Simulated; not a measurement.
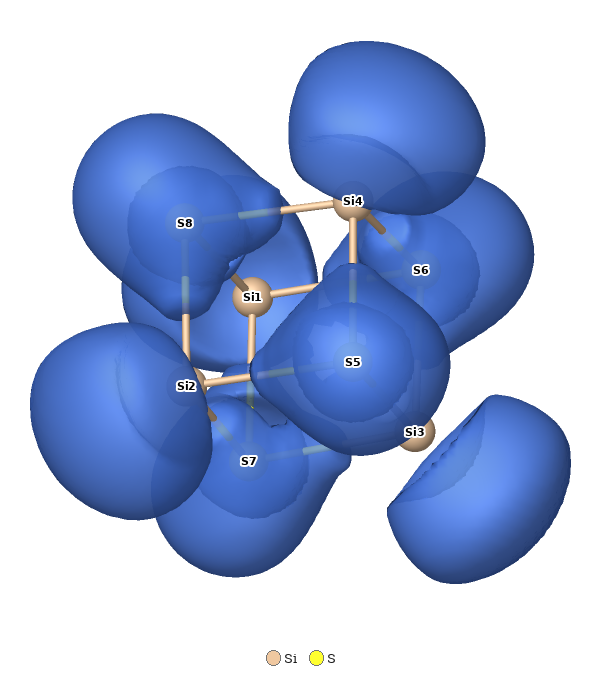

Figure 1: S₄Si₄. Isosurface of the ELF at 0.75 (blue), seen at an oblique angle. Only the valence region is drawn (cores and ρ < 0.01 e/Å³ removed).

Geometry: PBE-D4/def2-SVP.

All numbers below come from an electronic-structure code, RKS PBE0-D4/def2-TZVP.

```yaml
atoms:
  - { symbol: Si, position_ang: [1.5710, -0.5936, 1.1115] }
  - { symbol: Si, position_ang: [0.5389, 1.5720, -1.1391] }
  - { symbol: Si, position_ang: [-0.5950, -1.5162, -1.1859] }
  - { symbol: Si, position_ang: [-1.5149, 0.5379, 1.2127] }
  - { symbol: S, position_ang: [-1.6274, 0.6149, -1.1512] }
  - { symbol: S, position_ang: [-0.5583, -1.6283, 1.1798] }
  - { symbol: S, position_ang: [1.5693, -0.5572, -1.2561] }
  - { symbol: S, position_ang: [0.6163, 1.5706, 1.2282] }
```

Question: Describe the localisation domains.

Answer: The surface consists of four regions on S in which the atom's valence shell and bonds are merged and four lobes on Si, pointing away from the bonds (lone pairs).

Values along some short contacts:
Si–S (2.37 Å): the ELF peaks at about 0.85 between the atoms (localised, covalent bonding).

Time and hardware: the PBE0-D4/def2-TZVP single point behind this (8 atoms in its input) took 9 s of wall time on 4 threads of Intel Xeon 6975P-C. Launch command: `dft run in.yaml --threads 4 --pin off --events-out ev --progress --plain --max-ram 4787MiB`. The host was shared with other jobs. The program was a development build.
